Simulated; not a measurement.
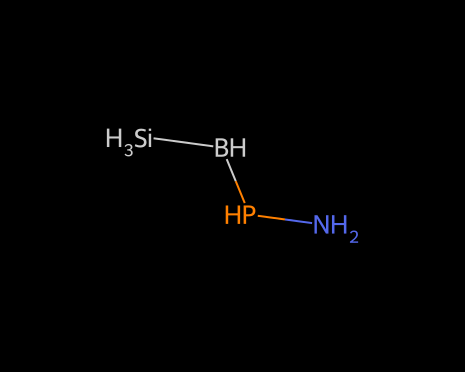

Structural formula above. The computed structure is the end point of a PBE0-D4/def2-TZVP optimisation.

What does the molecule look like in three dimensions?

It has 11 atoms: 1 boron, 7 hydrogen, 1 nitrogen, 1 phosphorus and 1 silicon (BH7NPSi). SMILES: `NPB[SiH3]`. It has no ring. Among its groups: Si–H bond, B–H bond. This geometry has C1 symmetry. Coordination, clear cases only: 1 B trigonal planar; 1 Si tetrahedral.

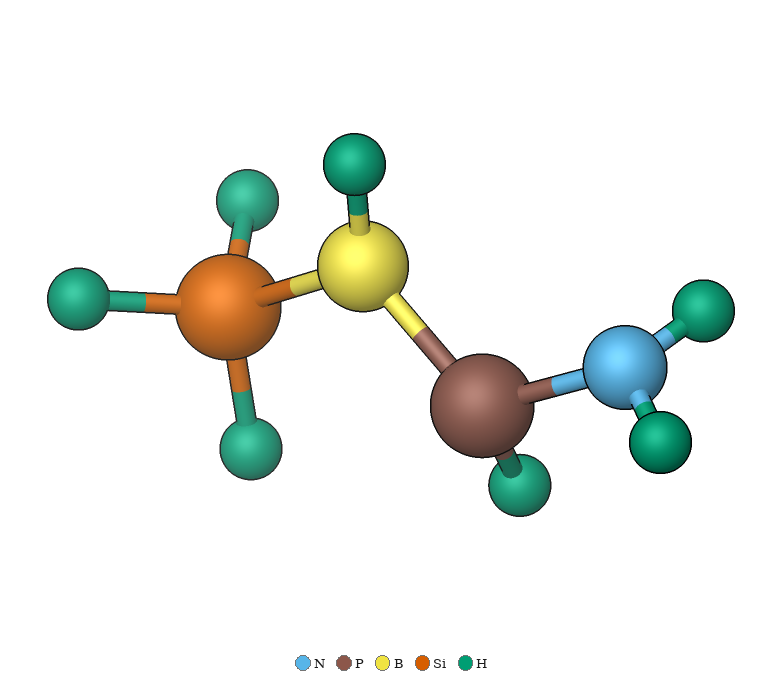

The PBE0-D4/def2-TZVP relaxation behind this (11 atoms in its input) took 50 s of wall time on 2 threads of Arm Neoverse V1. The host was shared, so the time is rough. The program was a development build.
